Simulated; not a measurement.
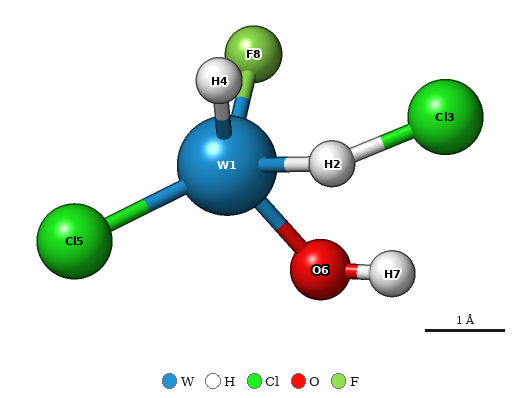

The structure as given in the input (ball-and-stick view, seen at an oblique angle; atoms are numbered from 1 in the order of the input). Sticks mark near contacts. Bond lengths as drawn: Cl–H 1.57 Å, Cl–W 2.25 Å, F–W 1.87 Å, H–O 0.98 Å, H–W 1.69 to 1.82 Å and O–W 1.86 Å.

# Run report: WH3Cl2OF, molecular dynamics (part 1 of 4)

The run: molecular dynamics of WH3Cl2OF. Method and program: RKS B3LYP-D4/def2-SVP.

It belongs to a series of runs on one base structure; here: dynamics from the highest image of the converged band. Figures and captions count atoms from 1; the log counts them from 0 in places.

### Input
```yaml
crystal:
  periodic: [false, false, false]
  atoms:
    - { symbol: W, position_ang: [-0.476867, -0.148949, -0.216113] }
    - { symbol: H, position_ang: [0.692737, 0.041437, 1.165105] }
    - { symbol: Cl, position_ang: [2.25209, -0.171655, 1.107938] }
    - { symbol: H, position_ang: [-0.086596, 1.407932, 0.323113] }
    - { symbol: Cl, position_ang: [-2.655607, 0.189927, 0.208872] }
    - { symbol: O, position_ang: [-0.032788, -1.882834, 0.291079] }
    - { symbol: H, position_ang: [0.742057, -2.067003, 0.864389] }
    - { symbol: F, position_ang: [0.497872, 0.134044, -1.780782] }
basis:
  gaussian: { orbitals: def2-SVP }
hamiltonian:
  xc: b3lyp
  dispersion: d4
md:
  timestep: 0.5
  n_steps: 145
  ensemble: nve
  temperature: 300.0
  initial_velocities: maxwell_boltzmann
  seed: 10172
```

Machine: 2 threads of Arm Neoverse V2, 24 GiB of memory available, shared host.

Run as:
```bash
dft run input.yaml --threads 2 --pin off --max-ram 3072MiB --backend cpu --events-out ev --progress --plain --runs-dir out
```

### What the program printed
```
Engine: dft, aarch64-unknown-linux-gnu
Functional definition: B3LYP
  parameter a0 = 0.2
  parameter ax = 0.72
  parameter ac = 0.81
  exchange = (1 - a0 - ax)*slater_x + ax*b88_x + a0*exact_x
  correlation = (1 - ac)*vwn_rpa_c + ac*lyp_c
1138 factors; integrals over basis functions are off by at most 3.6e-4 eV
mean field evaluation 1: about -31667.6587 eV, gradient 6.4e1 eV
mean field evaluation 2: about -31522.1488 eV, gradient 2.6e2 eV
mean field evaluation 4: about -31674.5009 eV, gradient 2.3e1 eV
mean field evaluation 8: about -31675.6087 eV, gradient 3.1e-1 eV
mean field evaluation 16: about -31675.6626 eV, gradient 9.4e-4 eV
mean field -31675.66261733 eV, -1164.0591306515 hartree, gradient 8.6e-5 eV, S^2 0.000000; 0 other end points of the search recorded, 0 dependent functions left out
the calculation of the forces begins
reference -31675.66291230 eV, -1164.0591414916 hartree; 34, 34 occupied and 77, 77 virtual orbitals, 1138 factors
md step     0: t =     0.00 fs  T =   300.0 K  F+E_penalty+E_count = -31676.03434498 eV  E_kin = 0.232668 eV  conserved = -31675.80167699 eV  (35 SCF iters)
these checks for a lower state are left out or cut short: starts, cluster_reference, orbital_swaps, neighbouring_geometries, increment
1138 factors; integrals over basis functions are off by at most 3.8e-4 eV
mean field -31675.66165634 eV, -1164.0590953360 hartree, gradient 1.9e-5 eV, S^2 0.000000; 0 other end points of the search recorded, 0 dependent functions left out
the calculation of the forces begins
reference -31675.66195130 eV, -1164.0591061756 hartree; 34, 34 occupied and 77, 77 virtual orbitals, 1138 factors
md step     1: t =     0.50 fs  T =   298.7 K  F+E_penalty+E_count = -31676.03327986 eV  E_kin = 0.231627 eV  conserved = -31675.80165295 eV  (41 SCF iters, 11 dispersion substeps)
[... from here on the SCF iterations and repeated set-up lines of each step are left out, up to the last step ...]
md step     2: t =     1.00 fs  T =   294.6 K  F+E_penalty+E_count = -31676.03010260 eV  E_kin = 0.228485 eV  conserved = -31675.80161794 eV  (41 SCF iters, 11 dispersion substeps)
md step     3: t =     1.50 fs  T =   288.5 K  F+E_penalty+E_count = -31676.02530243 eV  E_kin = 0.223716 eV  conserved = -31675.80158644 eV  (40 SCF iters, 11 dispersion substeps)
md step     4: t =     2.00 fs  T =   280.8 K  F+E_penalty+E_count = -31676.01933143 eV  E_kin = 0.217760 eV  conserved = -31675.80157121 eV  (41 SCF iters, 11 dispersion substeps)
md step     5: t =     2.50 fs  T =   271.9 K  F+E_penalty+E_count = -31676.01241484 eV  E_kin = 0.210839 eV  conserved = -31675.80157563 eV  (40 SCF iters, 11 dispersion substeps)
md step     6: t =     3.00 fs  T =   261.6 K  F+E_penalty+E_count = -31676.00449858 eV  E_kin = 0.202906 eV  conserved = -31675.80159213 eV  (40 SCF iters, 11 dispersion substeps)
md step     7: t =     3.50 fs  T =   249.8 K  F+E_penalty+E_count = -31675.99536145 eV  E_kin = 0.193755 eV  conserved = -31675.80160648 eV  (40 SCF iters, 11 dispersion substeps)
md step     8: t =     4.00 fs  T =   236.2 K  F+E_penalty+E_count = -31675.98482485 eV  E_kin = 0.183219 eV  conserved = -31675.80160627 eV  (42 SCF iters, 11 dispersion substeps)
md step     9: t =     4.50 fs  T =   220.9 K  F+E_penalty+E_count = -31675.97293856 eV  E_kin = 0.171352 eV  conserved = -31675.80158684 eV  (43 SCF iters, 11 dispersion substeps)
md step    10: t =     5.00 fs  T =   204.4 K  F+E_penalty+E_count = -31675.96004913 eV  E_kin = 0.158497 eV  conserved = -31675.80155223 eV  (43 SCF iters, 11 dispersion substeps)
md step    11: t =     5.50 fs  T =   187.2 K  F+E_penalty+E_count = -31675.94672969 eV  E_kin = 0.145216 eV  conserved = -31675.80151348 eV  (43 SCF iters, 11 dispersion substeps)
md step    12: t =     6.00 fs  T =   170.4 K  F+E_penalty+E_count = -31675.93361111 eV  E_kin = 0.132129 eV  conserved = -31675.80148227 eV  (43 SCF iters, 11 dispersion substeps)
md step    13: t =     6.50 fs  T =   154.4 K  F+E_penalty+E_count = -31675.92119475 eV  E_kin = 0.119727 eV  conserved = -31675.80146734 eV  (44 SCF iters, 11 dispersion substeps)
md step    14: t =     7.00 fs  T =   139.6 K  F+E_penalty+E_count = -31675.90971561 eV  E_kin = 0.108244 eV  conserved = -31675.80147151 eV  (44 SCF iters, 11 dispersion substeps)
md step    15: t =     7.50 fs  T =   125.9 K  F+E_penalty+E_count = -31675.89910419 eV  E_kin = 0.097614 eV  conserved = -31675.80148998 eV  (43 SCF iters, 11 dispersion substeps)
md step    16: t =     8.00 fs  T =   112.9 K  F+E_penalty+E_count = -31675.88906565 eV  E_kin = 0.087553 eV  conserved = -31675.80151232 eV  (36 SCF iters, 11 dispersion substeps)
md step    17: t =     8.50 fs  T =   100.2 K  F+E_penalty+E_count = -31675.87925207 eV  E_kin = 0.077728 eV  conserved = -31675.80152411 eV  (43 SCF iters, 11 dispersion substeps)
md step    18: t =     9.00 fs  T =    87.6 K  F+E_penalty+E_count = -31675.86947717 eV  E_kin = 0.067962 eV  conserved = -31675.80151546 eV  (44 SCF iters, 11 dispersion substeps)
md step    19: t =     9.50 fs  T =    75.3 K  F+E_penalty+E_count = -31675.85987525 eV  E_kin = 0.058390 eV  conserved = -31675.80148506 eV  (43 SCF iters, 11 dispersion substeps)
md step    20: t =    10.00 fs  T =    63.8 K  F+E_penalty+E_count = -31675.85092133 eV  E_kin = 0.049479 eV  conserved = -31675.80144244 eV  (44 SCF iters, 11 dispersion substeps)
md step    21: t =    10.50 fs  T =    54.0 K  F+E_penalty+E_count = -31675.84327453 eV  E_kin = 0.041869 eV  conserved = -31675.80140598 eV  (43 SCF iters, 11 dispersion substeps)
md step    22: t =    11.00 fs  T =    46.6 K  F+E_penalty+E_count = -31675.83749720 eV  E_kin = 0.036105 eV  conserved = -31675.80139252 eV  (44 SCF iters, 11 dispersion substeps)
md step    23: t =    11.50 fs  T =    41.8 K  F+E_penalty+E_count = -31675.83379753 eV  E_kin = 0.032390 eV  conserved = -31675.80140762 eV  (44 SCF iters, 11 dispersion substeps)
md step    24: t =    12.00 fs  T =    39.3 K  F+E_penalty+E_count = -31675.83194396 eV  E_kin = 0.030502 eV  conserved = -31675.80144210 eV  (44 SCF iters, 11 dispersion substeps)
md step    25: t =    12.50 fs  T =    38.6 K  F+E_penalty+E_count = -31675.83140421 eV  E_kin = 0.029927 eV  conserved = -31675.80147764 eV  (44 SCF iters, 11 dispersion substeps)
md step    26: t =    13.00 fs  T =    38.8 K  F+E_penalty+E_count = -31675.83162440 eV  E_kin = 0.030127 eV  conserved = -31675.80149745 eV  (43 SCF iters, 11 dispersion substeps)
md step    27: t =    13.50 fs  T =    39.7 K  F+E_penalty+E_count = -31675.83228908 eV  E_kin = 0.030795 eV  conserved = -31675.80149457 eV  (44 SCF iters, 11 dispersion substeps)
md step    28: t =    14.00 fs  T =    41.2 K  F+E_penalty+E_count = -31675.83343350 eV  E_kin = 0.031960 eV  conserved = -31675.80147359 eV  (44 SCF iters, 11 dispersion substeps)
md step    29: t =    14.50 fs  T =    43.7 K  F+E_penalty+E_count = -31675.83537701 eV  E_kin = 0.033930 eV  conserved = -31675.80144673 eV  (44 SCF iters, 11 dispersion substeps)
md step    30: t =    15.00 fs  T =    47.8 K  F+E_penalty+E_count = -31675.83853473 eV  E_kin = 0.037107 eV  conserved = -31675.80142760 eV  (45 SCF iters, 11 dispersion substeps)
md step    31: t =    15.50 fs  T =    53.9 K  F+E_penalty+E_count = -31675.84320411 eV  E_kin = 0.041778 eV  conserved = -31675.80142575 eV  (45 SCF iters, 11 dispersion substeps)
md step    32: t =    16.00 fs  T =    61.9 K  F+E_penalty+E_count = -31675.84941336 eV  E_kin = 0.047970 eV  conserved = -31675.80144355 eV  (44 SCF iters, 11 dispersion substeps)
md step    33: t =    16.50 fs  T =    71.4 K  F+E_penalty+E_count = -31675.85688372 eV  E_kin = 0.055409 eV  conserved = -31675.80147515 eV  (37 SCF iters, 11 dispersion substeps)
md step    34: t =    17.00 fs  T =    82.0 K  F+E_penalty+E_count = -31675.86511795 eV  E_kin = 0.063609 eV  conserved = -31675.80150880 eV  (45 SCF iters, 11 dispersion substeps)
md step    35: t =    17.50 fs  T =    92.9 K  F+E_penalty+E_count = -31675.87358354 eV  E_kin = 0.072052 eV  conserved = -31675.80153132 eV  (45 SCF iters, 11 dispersion substeps)
md step    36: t =    18.00 fs  T =   103.7 K  F+E_penalty+E_count = -31675.88192114 eV  E_kin = 0.080388 eV  conserved = -31675.80153316 eV  (44 SCF iters, 11 dispersion substeps)
md step    37: t =    18.50 fs  T =   114.2 K  F+E_penalty+E_count = -31675.89008821 eV  E_kin = 0.088574 eV  conserved = -31675.80151467 eV  (44 SCF iters, 11 dispersion substeps)
md step    38: t =    19.00 fs  T =   124.9 K  F+E_penalty+E_count = -31675.89835304 eV  E_kin = 0.096866 eV  conserved = -31675.80148717 eV  (44 SCF iters, 11 dispersion substeps)
md step    39: t =    19.50 fs  T =   136.2 K  F+E_penalty+E_count = -31675.90712056 eV  E_kin = 0.105652 eV  conserved = -31675.80146844 eV  (44 SCF iters, 11 dispersion substeps)
md step    40: t =    20.00 fs  T =   148.5 K  F+E_penalty+E_count = -31675.91666412 eV  E_kin = 0.115191 eV  conserved = -31675.80147293 eV  (44 SCF iters, 11 dispersion substeps)
md step    41: t =    20.50 fs  T =   161.7 K  F+E_penalty+E_count = -31675.92690998 eV  E_kin = 0.125407 eV  conserved = -31675.80150285 eV  (44 SCF iters, 11 dispersion substeps)
md step    42: t =    21.00 fs  T =   175.2 K  F+E_penalty+E_count = -31675.93740575 eV  E_kin = 0.135859 eV  conserved = -31675.80154716 eV  (44 SCF iters, 11 dispersion substeps)
md step    43: t =    21.50 fs  T =   188.1 K  F+E_penalty+E_count = -31675.94749243 eV  E_kin = 0.145905 eV  conserved = -31675.80158743 eV  (43 SCF iters, 11 dispersion substeps)
md step    44: t =    22.00 fs  T =   199.8 K  F+E_penalty+E_count = -31675.95658138 eV  E_kin = 0.154972 eV  conserved = -31675.80160904 eV  (44 SCF iters, 11 dispersion substeps)
md step    45: t =    22.50 fs  T =   209.9 K  F+E_penalty+E_count = -31675.96437919 eV  E_kin = 0.162772 eV  conserved = -31675.80160716 eV  (44 SCF iters, 11 dispersion substeps)
md step    46: t =    23.00 fs  T =   218.4 K  F+E_penalty+E_count = -31675.97095842 eV  E_kin = 0.169370 eV  conserved = -31675.80158806 eV  (42 SCF iters, 11 dispersion substeps)
md step    47: t =    23.50 fs  T =   225.8 K  F+E_penalty+E_count = -31675.97666064 eV  E_kin = 0.175097 eV  conserved = -31675.80156408 eV  (42 SCF iters, 11 dispersion substeps)
md step    48: t =    24.00 fs  T =   232.5 K  F+E_penalty+E_count = -31675.98190009 eV  E_kin = 0.180352 eV  conserved = -31675.80154812 eV  (44 SCF iters, 11 dispersion substeps)
md step    49: t =    24.50 fs  T =   239.1 K  F+E_penalty+E_count = -31675.98695721 eV  E_kin = 0.185409 eV  conserved = -31675.80154846 eV  (44 SCF iters, 11 dispersion substeps)
md step    50: t =    25.00 fs  T =   245.3 K  F+E_penalty+E_count = -31675.99183959 eV  E_kin = 0.190272 eV  conserved = -31675.80156718 eV  (36 SCF iters, 11 dispersion substeps)
md step    51: t =    25.50 fs  T =   251.0 K  F+E_penalty+E_count = -31675.99624926 eV  E_kin = 0.194650 eV  conserved = -31675.80159907 eV  (44 SCF iters, 11 dispersion substeps)
md step    52: t =    26.00 fs  T =   255.3 K  F+E_penalty+E_count = -31675.99966521 eV  E_kin = 0.198032 eV  conserved = -31675.80163343 eV  (44 SCF iters, 11 dispersion substeps)
md step    53: t =    26.50 fs  T =   257.7 K  F+E_penalty+E_count = -31676.00151344 eV  E_kin = 0.199856 eV  conserved = -31675.80165761 eV  (44 SCF iters, 11 dispersion substeps)
md step    54: t =    27.00 fs  T =   257.5 K  F+E_penalty+E_count = -31676.00136891 eV  E_kin = 0.199707 eV  conserved = -31675.80166185 eV  (44 SCF iters, 11 dispersion substeps)
md step    55: t =    27.50 fs  T =   254.6 K  F+E_penalty+E_count = -31675.99911194 eV  E_kin = 0.197468 eV  conserved = -31675.80164375 eV  (44 SCF iters, 11 dispersion substeps)
md step    56: t =    28.00 fs  T =   249.3 K  F+E_penalty+E_count = -31675.99496751 eV  E_kin = 0.193356 eV  conserved = -31675.80161106 eV  (44 SCF iters, 11 dispersion substeps)
md step    57: t =    28.50 fs  T =   242.2 K  F+E_penalty+E_count = -31675.98939448 eV  E_kin = 0.187816 eV  conserved = -31675.80157869 eV  (44 SCF iters, 11 dispersion substeps)
md step    58: t =    29.00 fs  T =   233.8 K  F+E_penalty+E_count = -31675.98286825 eV  E_kin = 0.181308 eV  conserved = -31675.80156019 eV  (42 SCF iters, 11 dispersion substeps)
md step    59: t =    29.50 fs  T =   224.5 K  F+E_penalty+E_count = -31675.97567173 eV  E_kin = 0.174111 eV  conserved = -31675.80156073 eV  (42 SCF iters, 11 dispersion substeps)
md step    60: t =    30.00 fs  T =   214.3 K  F+E_penalty+E_count = -31675.96781167 eV  E_kin = 0.166236 eV  conserved = -31675.80157541 eV  (42 SCF iters, 11 dispersion substeps)
md step    61: t =    30.50 fs  T =   203.1 K  F+E_penalty+E_count = -31675.95910275 eV  E_kin = 0.157513 eV  conserved = -31675.80159009 eV  (42 SCF iters, 11 dispersion substeps)
md step    62: t =    31.00 fs  T =   190.5 K  F+E_penalty+E_count = -31675.94937189 eV  E_kin = 0.147781 eV  conserved = -31675.80159090 eV  (43 SCF iters, 11 dispersion substeps)
md step    63: t =    31.50 fs  T =   176.8 K  F+E_penalty+E_count = -31675.93865790 eV  E_kin = 0.137086 eV  conserved = -31675.80157194 eV  (43 SCF iters, 11 dispersion substeps)
md step    64: t =    32.00 fs  T =   162.2 K  F+E_penalty+E_count = -31675.92730102 eV  E_kin = 0.125765 eV  conserved = -31675.80153640 eV  (42 SCF iters, 11 dispersion substeps)
md step    65: t =    32.50 fs  T =   147.5 K  F+E_penalty+E_count = -31675.91589148 eV  E_kin = 0.114397 eV  conserved = -31675.80149441 eV  (42 SCF iters, 11 dispersion substeps)
md step    66: t =    33.00 fs  T =   133.7 K  F+E_penalty+E_count = -31675.90511198 eV  E_kin = 0.103654 eV  conserved = -31675.80145802 eV  (42 SCF iters, 11 dispersion substeps)
md step    67: t =    33.50 fs  T =   121.3 K  F+E_penalty+E_count = -31675.89554810 eV  E_kin = 0.094111 eV  conserved = -31675.80143668 eV  (36 SCF iters, 11 dispersion substeps)
md step    68: t =    34.00 fs  T =   111.0 K  F+E_penalty+E_count = -31675.88753914 eV  E_kin = 0.086104 eV  conserved = -31675.80143479 eV  (43 SCF iters, 11 dispersion substeps)
md step    69: t =    34.50 fs  T =   102.7 K  F+E_penalty+E_count = -31675.88111601 eV  E_kin = 0.079667 eV  conserved = -31675.80144909 eV  (43 SCF iters, 11 dispersion substeps)
md step    70: t =    35.00 fs  T =    96.2 K  F+E_penalty+E_count = -31675.87605062 eV  E_kin = 0.074580 eV  conserved = -31675.80147078 eV  (44 SCF iters, 11 dispersion substeps)
md step    71: t =    35.50 fs  T =    90.9 K  F+E_penalty+E_count = -31675.87199962 eV  E_kin = 0.070512 eV  conserved = -31675.80148764 eV  (43 SCF iters, 11 dispersion substeps)
md step    72: t =    36.00 fs  T =    86.7 K  F+E_penalty+E_count = -31675.86869963 eV  E_kin = 0.067211 eV  conserved = -31675.80148865 eV  (43 SCF iters, 11 dispersion substeps)
md step    73: t =    36.50 fs  T =    83.4 K  F+E_penalty+E_count = -31675.86613812 eV  E_kin = 0.064668 eV  conserved = -31675.80146962 eV  (43 SCF iters, 11 dispersion substeps)
md step    74: t =    37.00 fs  T =    81.5 K  F+E_penalty+E_count = -31675.86461457 eV  E_kin = 0.063178 eV  conserved = -31675.80143684 eV  (43 SCF iters, 11 dispersion substeps)
md step    75: t =    37.50 fs  T =    81.5 K  F+E_penalty+E_count = -31675.86463900 eV  E_kin = 0.063233 eV  conserved = -31675.80140573 eV  (43 SCF iters, 11 dispersion substeps)
md step    76: t =    38.00 fs  T =    84.2 K  F+E_penalty+E_count = -31675.86669209 eV  E_kin = 0.065299 eV  conserved = -31675.80139352 eV  (44 SCF iters, 11 dispersion substeps)
md step    77: t =    38.50 fs  T =    89.7 K  F+E_penalty+E_count = -31675.87096061 eV  E_kin = 0.069551 eV  conserved = -31675.80140941 eV  (43 SCF iters, 11 dispersion substeps)
md step    78: t =    39.00 fs  T =    97.7 K  F+E_penalty+E_count = -31675.87719605 eV  E_kin = 0.075747 eV  conserved = -31675.80144897 eV  (43 SCF iters, 11 dispersion substeps)
md step    79: t =    39.50 fs  T =   107.4 K  F+E_penalty+E_count = -31675.88478270 eV  E_kin = 0.083286 eV  conserved = -31675.80149646 eV  (43 SCF iters, 11 dispersion substeps)
md step    80: t =    40.00 fs  T =   117.9 K  F+E_penalty+E_count = -31675.89297784 eV  E_kin = 0.091444 eV  conserved = -31675.80153398 eV  (43 SCF iters, 11 dispersion substeps)
md step    81: t =    40.50 fs  T =   128.5 K  F+E_penalty+E_count = -31675.90118923 eV  E_kin = 0.099639 eV  conserved = -31675.80155031 eV  (43 SCF iters, 11 dispersion substeps)
md step    82: t =    41.00 fs  T =   138.7 K  F+E_penalty+E_count = -31675.90915034 eV  E_kin = 0.107605 eV  conserved = -31675.80154542 eV  (42 SCF iters, 11 dispersion substeps)
md step    83: t =    41.50 fs  T =   148.8 K  F+E_penalty+E_count = -31675.91692661 eV  E_kin = 0.115398 eV  conserved = -31675.80152829 eV  (42 SCF iters, 11 dispersion substeps)
md step    84: t =    42.00 fs  T =   158.9 K  F+E_penalty+E_count = -31675.92477863 eV  E_kin = 0.123267 eV  conserved = -31675.80151170 eV  (36 SCF iters, 11 dispersion substeps)
```

The B3LYP-D4/def2-SVP dynamics run behind this (8 atoms in its input) took 8.3 min (wall time) on 2 threads of Arm Neoverse V2. The machine was shared, so the time is rough. The program was a development build.
